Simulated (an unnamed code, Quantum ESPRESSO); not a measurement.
**Li3OF (Pm-3m): phonons by linear response**

How does Li3OF (Pm-3m) vibrate, and is this structure a minimum?

Calculated with Quantum ESPRESSO 7.5; DFT PBE, scalar-relativistic, plane waves, GBRV ultrasoft pseudopotentials.

The structure was built from a prototype and need not be the compound's stable phase.

## (1) Set-up

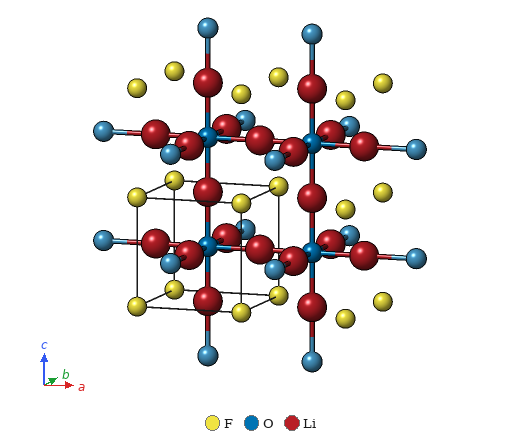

The cell as given, slightly off an axis (fluorine yellow, oxygen blue, lithium red). 2×1×2 cells are drawn. Some periodic images of atoms are drawn too.

## (2) A first look

Before anything dear is run, a loose run with smearing shows whether this is a metal and how far the cell is from rest.

Input file probe.in:

```
&control
   calculation = 'scf'
   prefix = 'x'
   outdir = './tmp'
   pseudo_dir = './pseudo'
   tprnfor = .true.
   tstress = .true.
   verbosity = 'high'
/
&system
   ibrav = 0
   nat = 5
   ntyp = 3
   ecutwfc = 45.0
   ecutrho = 270.0
   occupations = 'smearing'
   smearing = 'gaussian'
   degauss = 0.01
/
&electrons
   conv_thr = 1.0d-07
   mixing_beta = 0.7
   electron_maxstep = 100
/
ATOMIC_SPECIES
 F      18.9984  F.upf
 O      15.9990  O.upf
 Li      6.9400  Li.upf
CELL_PARAMETERS angstrom
     4.104000000    0.000000000    0.000000000
     0.000000000    4.104000000    0.000000000
     0.000000000    0.000000000    4.104000000
ATOMIC_POSITIONS crystal
 F      0.000000000   0.000000000   0.000000000
 O      0.500000000   0.500000000   0.500000000
 Li     0.500000000   0.500000000   0.000000000
 Li     0.500000000   0.000000000   0.500000000
 Li     0.000000000   0.500000000   0.500000000
K_POINTS automatic
 4 4 4 0 0 0
```

On the command line:

```sh
> OMP_NUM_THREADS=1 mpirun -n 4 pw.x -nk 4 -in probe.in > probe.out
```

The log of the run:

```text
[banners, grids, parts of the stress and lines that vanish by symmetry left out]
Program PWSCF v.7.5
     Message from routine setup:
     using ibrav=0 with symmetry is DISCOURAGED, use correct ibrav instead
[...]
kinetic-energy cutoff     =      45.0000  Ry
     charge density cutoff     =     270.0000  Ry
     scf convergence threshold =      1.0E-07
[...]
Exchange-correlation=  SLA  PW   PBX  PBC
                           (   1   4   3   4   0   0   0)
[...]
48 Sym. Ops., with inversion, found
[...]
(     0          1          0      )
                  (     0          0          1      )
[...]
(  0.0000000  1.0000000  0.0000000 )
                  (  0.0000000  0.0000000  1.0000000 )
[...]
(     0         -1          0      )
                  (     0          0          1      )
[...]
( -1.0000000  0.0000000  0.0000000 )
                  (  0.0000000  1.0000000  0.0000000 )
[...]
number of k points=    10  Gaussian smearing, width (Ry)=  0.0100
[...]
End of self-consistent calculation
[...]
the Fermi energy is     0.5892 ev
!    total energy              =    -124.75025805 Ry
[...]
convergence has been achieved in  10 iterations
[...]
atom    1 type  1   force =     0.00000000    0.00000000    0.00000000
     atom    2 type  2   force =     0.00000000    0.00000000    0.00000000
     atom    3 type  3   force =     0.00000000    0.00000000    0.00000000
     atom    4 type  3   force =     0.00000000    0.00000000    0.00000000
     atom    5 type  3   force =     0.00000000    0.00000000    0.00000000
[...]
Total force =     0.000000     Total SCF correction =     0.000000
[...]
total   stress  (Ry/bohr**3)                   (kbar)     P=     -101.88
[...]
XML data file, charge density, pseudopotentials, collected wavefunctions

   JOB DONE.
```

Run time: 3.6 s. Hardware: 4 MPI ranks of Arm Neoverse V2, shared host; 14 s of CPU time.

Read from the output:

```
volume per atom   : 13.82 Å³
pressure          : -10.19 GPa
gap on the k-mesh : 3.526 eV
```

A gap of 3.5 eV opens on this mesh, so the crystal is taken as an insulator; the start stands at -10 GPa.

## (3) Relaxation

Frequencies change by per cents with a per cent of volume, so the structure is first brought to rest at this level of theory.

Input file relax.in:

```
&control
   calculation = 'vc-relax'
   prefix = 'x'
   outdir = './tmp'
   pseudo_dir = './pseudo'
   tprnfor = .true.
   tstress = .true.
   forc_conv_thr = 2.0d-05
   etot_conv_thr = 1.0d-07
   nstep = 40
/
&system
   ibrav = 0
   nat = 5
   ntyp = 3
   ecutwfc = 45.0
   ecutrho = 270.0
   occupations = 'fixed'
   nbnd = 13
/
&electrons
   conv_thr = 1.0d-11
   mixing_beta = 0.7
   electron_maxstep = 100
/
&ions
/
&cell
   press_conv_thr = 0.2
/
ATOMIC_SPECIES
 F      18.9984  F.upf
 O      15.9990  O.upf
 Li      6.9400  Li.upf
CELL_PARAMETERS angstrom
     4.104000000    0.000000000    0.000000000
     0.000000000    4.104000000    0.000000000
     0.000000000    0.000000000    4.104000000
ATOMIC_POSITIONS crystal
 F      0.000000000   0.000000000   0.000000000
 O      0.500000000   0.500000000   0.500000000
 Li     0.500000000   0.500000000   0.000000000
 Li     0.500000000   0.000000000   0.500000000
 Li     0.000000000   0.500000000   0.500000000
K_POINTS automatic
 6 6 6 0 0 0
```

On the command line:

```sh
> OMP_NUM_THREADS=1 mpirun -n 4 pw.x -nk 4 -in relax.in > relax.out
```

The log of the run:

```text
[banners, grids, parts of the stress and lines that vanish by symmetry left out]
[banner, memory and clock lines left out]
Program PWSCF v.7.5

[...]
kinetic-energy cutoff     =      45.0000  Ry
     charge density cutoff     =     270.0000  Ry
     scf convergence threshold =      1.0E-11
[...]
energy convergence thresh.=      1.0E-07
     force convergence thresh. =      2.0E-05
     press convergence thresh. =      2.0E-01
     Exchange-correlation=  SLA  PW   PBX  PBC
                           (   1   4   3   4   0   0   0)
[...]
48 Sym. Ops., with inversion, found
[...]
number of k points=    20
[...]
End of self-consistent calculation
[...]
highest occupied, lowest unoccupied level (ev):    -0.5788    2.9469
!    total energy              =    -124.75026313 Ry
[...]
convergence has been achieved in  20 iterations
[...]
atom    1 type  1   force =     0.00000000    0.00000000    0.00000000
     atom    2 type  2   force =     0.00000000    0.00000000    0.00000000
     atom    3 type  3   force =     0.00000000    0.00000000    0.00000000
     atom    4 type  3   force =     0.00000000    0.00000000    0.00000000
     atom    5 type  3   force =     0.00000000    0.00000000    0.00000000
     Total force =     0.000000     Total SCF correction =     0.000000
[...]
total   stress  (Ry/bohr**3)                   (kbar)     P=     -101.95
[...]
number of bfgs steps    =   0
[...]
CELL_PARAMETERS (angstrom)
[...]
ATOMIC_POSITIONS (crystal)
F                0.0000000000        0.0000000000        0.0000000000
O                0.5000000000        0.5000000000        0.5000000000
Li               0.5000000000        0.5000000000        0.0000000000
Li               0.5000000000        0.0000000000        0.5000000000
[...]
New effective cutoffs (rho, wfc):  279.36   46.60
[...]
End of self-consistent calculation
[...]
highest occupied, lowest unoccupied level (ev):    -0.3563    3.3500
!    total energy              =    -124.76624192 Ry
[...]
convergence has been achieved in  11 iterations
[...]
atom    1 type  1   force =     0.00000000    0.00000000    0.00000000
     atom    2 type  2   force =     0.00000000    0.00000000    0.00000000
     atom    3 type  3   force =     0.00000000    0.00000000    0.00000000
     atom    4 type  3   force =     0.00000000    0.00000000    0.00000000
     atom    5 type  3   force =     0.00000000    0.00000000    0.00000000
     Total force =     0.000000     Total SCF correction =     0.000000
[...]
total   stress  (Ry/bohr**3)                   (kbar)     P=      -94.88
[...]
number of bfgs steps    =   1
[...]
WARNING: bfgs curvature condition failed, Theta= 0.890
[...]
CELL_PARAMETERS (angstrom)
[...]
ATOMIC_POSITIONS (crystal)
[...]
New effective cutoffs (rho, wfc):  294.75   49.16
[...]
End of self-consistent calculation
[...]
highest occupied, lowest unoccupied level (ev):     0.0210    4.0218
!    total energy              =    -124.78657361 Ry
[...]
convergence has been achieved in  15 iterations
[...]
atom    1 type  1   force =     0.00000000    0.00000000    0.00000000
     atom    2 type  2   force =     0.00000000    0.00000000    0.00000000
     atom    3 type  3   force =     0.00000000    0.00000000    0.00000000
[...]
convergence has been achieved in  14 iterations
[...]
Total force =     0.000000     Total SCF correction =     0.000000
[...]
total   stress  (Ry/bohr**3)                   (kbar)     P=       15.28
[...]
number of bfgs steps    =   4
[...]
CELL_PARAMETERS (angstrom)
[...]
ATOMIC_POSITIONS (crystal)
[...]
New effective cutoffs (rho, wfc):  334.58   55.81
[...]
highest occupied, lowest unoccupied level (ev):     1.1106    5.9018
!    total energy              =    -124.80900582 Ry
[...]
convergence has been achieved in  14 iterations
[...]
Total force =     0.000000     Total SCF correction =     0.000000
[...]
total   stress  (Ry/bohr**3)                   (kbar)     P=       -1.51
[...]
number of bfgs steps    =   5
[...]
CELL_PARAMETERS (angstrom)
[...]
ATOMIC_POSITIONS (crystal)
[...]
New effective cutoffs (rho, wfc):  335.12   55.90
[...]
highest occupied, lowest unoccupied level (ev):     1.1266    5.9288
!    total energy              =    -124.80901019 Ry
[...]
convergence has been achieved in   9 iterations
[...]
Total force =     0.000000     Total SCF correction =     0.000000
[...]
total   stress  (Ry/bohr**3)                   (kbar)     P=       -0.05
[...]
number of bfgs steps    =   6
[...]
CELL_PARAMETERS (angstrom)
[...]
ATOMIC_POSITIONS (crystal)
[...]
New effective cutoffs (rho, wfc):  335.14   55.90
[...]
End of self-consistent calculation
[...]
highest occupied, lowest unoccupied level (ev):     1.1272    5.9298
!    total energy              =    -124.80901020 Ry
[...]
convergence has been achieved in   8 iterations
[...]
atom    3 type  3   force =     0.00000000    0.00000000    0.00000000
     atom    4 type  3   force =     0.00000000    0.00000000    0.00000000
     atom    5 type  3   force =     0.00000000    0.00000000    0.00000000
     Total force =     0.000000     Total SCF correction =     0.000000
[...]
total   stress  (Ry/bohr**3)                   (kbar)     P=        0.00
[...]
bfgs converged in   8 scf cycles and   7 bfgs steps
[...]
End of BFGS Geometry Optimization
     Final enthalpy           =    -124.8090101976 Ry
     File ./tmp/x.bfgs deleted, as requested
[...]
CELL_PARAMETERS (angstrom)
[...]
ATOMIC_POSITIONS (crystal)
[...]
Li               0.5000000000        0.0000000000        0.5000000000
Li               0.0000000000        0.5000000000        0.5000000000
[...]
Final scf calculation at the relaxed structure.
[...]
kinetic-energy cutoff     =      45.0000  Ry
     charge density cutoff     =     270.0000  Ry
     scf convergence threshold =      1.0E-13
[...]
press convergence thresh. =      2.0E-01
     Exchange-correlation=  SLA  PW   PBX  PBC
                           (   1   4   3   4   0   0   0)
[...]
48 Sym. Ops., with inversion, found
[...]
number of k points=    20
[...]
c_bands:  1 eigenvalues not converged
[...]
End of self-consistent calculation
[...]
highest occupied, lowest unoccupied level (ev):     1.1273    5.9296
!    total energy              =    -124.80842663 Ry
[...]
convergence has been achieved in  16 iterations
[...]
atom    1 type  1   force =     0.00000000    0.00000000    0.00000000
     atom    2 type  2   force =     0.00000000    0.00000000    0.00000000
     atom    3 type  3   force =     0.00000000    0.00000000    0.00000000
     atom    4 type  3   force =     0.00000000    0.00000000    0.00000000
     atom    5 type  3   force =     0.00000000    0.00000000    0.00000000
     Total force =     0.000000     Total SCF correction =     0.000000
[...]
total   stress  (Ry/bohr**3)                   (kbar)     P=        0.24
[...]
XML data file, charge density, pseudopotentials, collected wavefunctions
```

Wall time 40 s (4 MPI ranks); 2.7 min of CPU time.

Step by step:

| step | energy less that of the first step (eV) | largest force (eV/Å) | pressure (GPa) | volume (Å³) |
| --- | --- | --- | --- | --- |
| 1 | 0.0000 | 0.0000 | -10.20 | 69.12 |
| 2 | -0.2174 | 0.0000 | -9.49 | 65.59 |
| 3 | -0.4940 | 0.0000 | -7.86 | 60.52 |
| 4 | -0.7582 | 0.0000 | -3.55 | 53.42 |
| 5 | -0.7937 | 0.0000 | 1.53 | 48.72 |
| 6 | -0.7992 | 0.0000 | -0.15 | 50.04 |
| 7 | -0.7993 | 0.0000 | -0.01 | 49.92 |
| 8 | -0.7993 | 0.0000 | 0.00 | 49.92 |
| 9 | -0.7914 | 0.0000 | 0.02 | 49.92 |

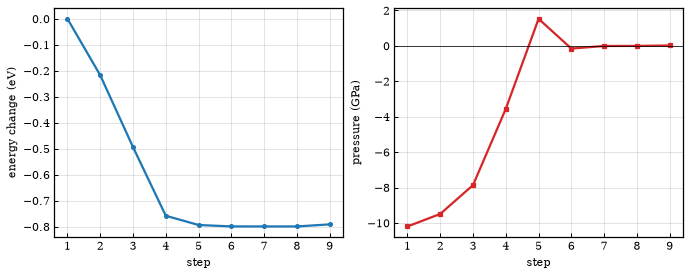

Energy and pressure along the relaxation.

| conventional cell, symmetrised | before | after | change |
| --- | --- | --- | --- |
| a (Å) | 4.104 | 3.682 | -10.3 % |
| b (Å) | 4.104 | 3.682 | -10.3 % |
| c (Å) | 4.104 | 3.682 | -10.3 % |
| volume (Å³/atom) | 13.82 | 9.98 | -27.8 % |

Final coordinates:

```xyz
5
Lattice="3.6820 0.0000 0.0000 0.0000 3.6820 0.0000 0.0000 0.0000 3.6820" Properties=species:S:1:pos:R:3 pbc="T T T"
F     0.0000    0.0000    0.0000
O     1.8410    1.8410    1.8410
Li    1.8410    1.8410    0.0000
Li    1.8410    0.0000    1.8410
Li    0.0000    1.8410    1.8410
```

The last row of the table of steps is pw.x's closing run on a basis chosen anew for the final cell, so its energy can jump.

Read from the output:

| Item | Value |
| --- | --- |
| volume per atom | 9.984 Å³ |
| pressure | 0.02400 GPa |
| gap on the k-mesh | 4.802 eV |

The volume changes by -27.8 % from the cell with which this run began.

## (4) Ground state

The response is built on this ground state, so it is converged far tighter than an energy would need. With a gap, occupations are fixed, which also allows the response to an electric field.

Input file scf.in:

```
&control
   calculation = 'scf'
   prefix = 'x'
   outdir = './tmp'
   pseudo_dir = './pseudo'
   tprnfor = .true.
   tstress = .true.
/
&system
   ibrav = 0
   nat = 5
   ntyp = 3
   ecutwfc = 45.0
   ecutrho = 270.0
   occupations = 'fixed'
   nbnd = 13
/
&electrons
   conv_thr = 1.0d-12
   mixing_beta = 0.7
   electron_maxstep = 100
/
ATOMIC_SPECIES
 F      18.9984  F.upf
 O      15.9990  O.upf
 Li      6.9400  Li.upf
CELL_PARAMETERS angstrom
     3.682023786    0.000000000    0.000000000
     0.000000000    3.682023786    0.000000000
     0.000000000    0.000000000    3.682023786
ATOMIC_POSITIONS crystal
 F      0.000000000   0.000000000   0.000000000
 O      0.500000000   0.500000000   0.500000000
 Li     0.500000000   0.500000000   0.000000000
 Li     0.500000000   0.000000000   0.500000000
 Li     0.000000000   0.500000000   0.500000000
K_POINTS automatic
 6 6 6 0 0 0
```

On the command line:

```sh
> OMP_NUM_THREADS=1 mpirun -n 4 pw.x -nk 4 -in scf.in > scf.out
```

The log of the run:

```text
[banners, grids, parts of the stress and lines that vanish by symmetry left out]
[banner, memory and clock lines left out]
Program PWSCF v.7.5

[...]
kinetic-energy cutoff     =      45.0000  Ry
     charge density cutoff     =     270.0000  Ry
     scf convergence threshold =      1.0E-12
[...]
Exchange-correlation=  SLA  PW   PBX  PBC
                           (   1   4   3   4   0   0   0)
[...]
48 Sym. Ops., with inversion, found
[...]
number of k points=    20
[...]
End of self-consistent calculation
[...]
highest occupied, lowest unoccupied level (ev):     1.1273    5.9296
!    total energy              =    -124.80842663 Ry
[...]
convergence has been achieved in  16 iterations
[...]
atom    1 type  1   force =     0.00000000    0.00000000    0.00000000
     atom    2 type  2   force =     0.00000000    0.00000000    0.00000000
     atom    3 type  3   force =     0.00000000    0.00000000    0.00000000
     atom    4 type  3   force =     0.00000000    0.00000000    0.00000000
     atom    5 type  3   force =     0.00000000    0.00000000    0.00000000
     Total force =     0.000000     Total SCF correction =     0.000000
[...]
total   stress  (Ry/bohr**3)                   (kbar)     P=        0.24
[...]
XML data file, charge density, pseudopotentials, collected wavefunctions
```

It took 4.4 s on 4 MPI ranks.

The cell stands at 0.024 GPa, close enough for phonons.

(Part 1 of 4 ends here.)

[Host names and launcher messages were left out of these logs when they were recorded.]

[Logs are printed without paths, hosts, clocks, repeated set-up lines and the standing remarks that a program may print on its own settings, such as how far it seeks lower states.]

[Hosts, paths, dates, database ids (printed as entryN), source tags and the programs' standing remarks are cut or masked in the printed files.]
